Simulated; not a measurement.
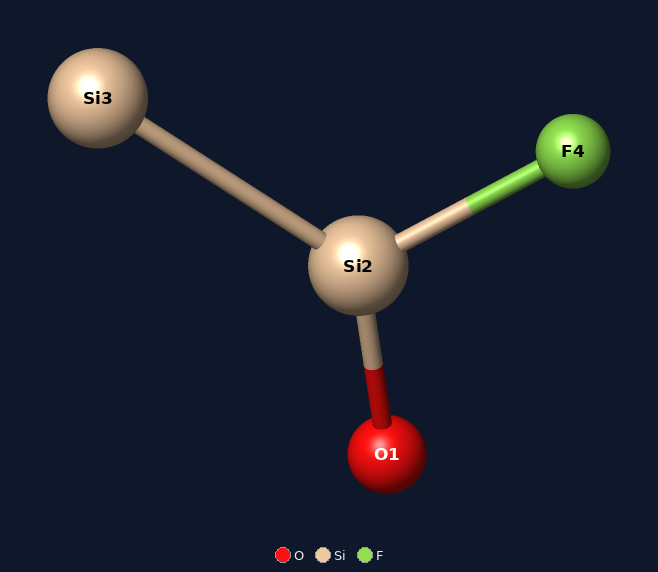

State: charge −1, singlet. The computed structure is the end point of a PBE-D4/def2-SVPD optimisation. No frequency run is at hand to confirm it as a minimum.

> Describe the coordination of atom 2.

Si2 has 3 neighbours (O1 at 1.59, Si3 at 2.26, F4 at 1.71 Å); the arrangement is trigonal planar.

Cost: the run behind this (4 atoms in its input) took 26 s on 2 threads of Arm Neoverse V1. The host was shared, and the program was a development build.
